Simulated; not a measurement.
O3 (charge −1): single-point calculation

System: O3, charge −1, multiplicity 2.
Method: MRCI/CRENBL, ROHF, core potentials CRENBL.

The geometry is that of the parent species in another charge or spin state. The geometry comes from this level: PBE0-D4/def2-TZVP.

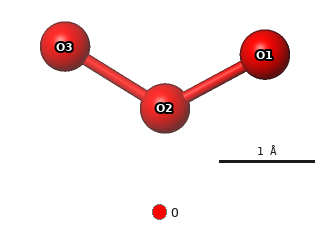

**Figure 1.** The structure as given in the input (ball-and-stick view, seen at a tilt; atoms are numbered from 1 in the order of the input). Bond lengths as drawn: O–O 1.24 Å.

Input
```yaml
crystal:
  periodic: [false, false, false]
  atoms:
    - {symbol: O, position_ang: [0.848700, -0.535900, 0.409500]}
    - {symbol: O, position_ang: [-0.228900, -0.317600, -0.159400]}
    - {symbol: O, position_ang: [-0.619800, 0.853500, -0.250100]}
basis:
  gaussian: {orbitals: CRENBL.json, symmetry_tolerance_ang: 0.05}
total_charge: -1
magnetization: {spin_polarized: false, initial_magnetization: 1}
hamiltonian: {pseudopotentials: {relativity: none}}
correlation:
  method: fic_mrcisd_q
  active_space: {window: {electrons: 11, orbitals: 7}}
scf: {lower_state_search: light}
```

Run as:
```bash
dft run run.yaml --threads 1 --pin off --max-ram 2610MiB --events-out events.jsonl --progress --plain --runs-dir runs
```

What the program printed
```
Functional definition: HF
  name "HF"
  exchange = exact_x
  correlation = 0
484 factors; integrals over basis functions are off by at most 1.3e-4 eV
mean field evaluation 1: about -1270.0929 eV, gradient 4.6e1 eV
mean field evaluation 2: about -1270.1842 eV, gradient 4.6e1 eV
mean field evaluation 4: about -1274.8145 eV, gradient 4.1e0 eV
mean field evaluation 8: about -1274.8964 eV, gradient 1.0e0 eV
mean field evaluation 16: about -1274.9075 eV, gradient 7.5e-6 eV
mean field -1274.90747475 eV, -46.8519855336 hartree, gradient 7.4e-6 eV, S^2 0.750000; 0 other end points of the search recorded, 0 dependent functions left out
reference -1274.90747475 eV, -46.8519855336 hartree; 10, 9 occupied and 38, 39 virtual orbitals, 484 factors
state -1276.50894950 eV, -46.9108386451 hartree
contracted CI cycle   1: correlation 0.00000000 eV, 0.0000000000 hartree, residual 3.47e1 eV
contracted CI cycle   2: correlation -8.21726663 eV, -0.3019789786 hartree, residual 6.57e0 eV
contracted CI cycle   3: correlation -8.61655205 eV, -0.3166524473 hartree, residual 1.74e0 eV
contracted CI cycle   4: correlation -8.64632641 eV, -0.3177466349 hartree, residual 5.37e-1 eV
contracted CI cycle   5: correlation -8.64918161 eV, -0.3178515615 hartree, residual 1.77e-1 eV
contracted CI cycle   6: correlation -8.64949817 eV, -0.3178631948 hartree, residual 6.77e-2 eV
contracted CI cycle   7: correlation -8.64954678 eV, -0.3178649814 hartree, residual 2.53e-2 eV
contracted CI cycle   8: correlation -8.64955270 eV, -0.3178651990 hartree, residual 8.98e-3 eV
contracted CI cycle   9: correlation -8.64955347 eV, -0.3178652272 hartree, residual 3.25e-3 eV
contracted CI cycle  10: correlation -8.64955357 eV, -0.3178652308 hartree, residual 1.10e-3 eV
state -1276.50894950 eV, -46.9108386451 hartree; corrected -1285.94399824 eV, -47.2575702911 hartree
Total energy: -1285.94399824 eV, -47.2575702911 hartree
```

Summary

```csv
quantity,value
outcome,converged
total energy,−47.257570 hartree
SCF energy,−46.851986 hartree
correlation energy,−0.405585 hartree
basis functions,48
⟨S²⟩,0.750
SCF solution under orbital rotations,stable
hardware,"1 thread of Arm Neoverse V1, 24 GiB of memory available, shared host"
wall time,3.3 s
peak memory,0.15 GiB
```

Settings chosen away from the usual ones: partner set to anion (from base).
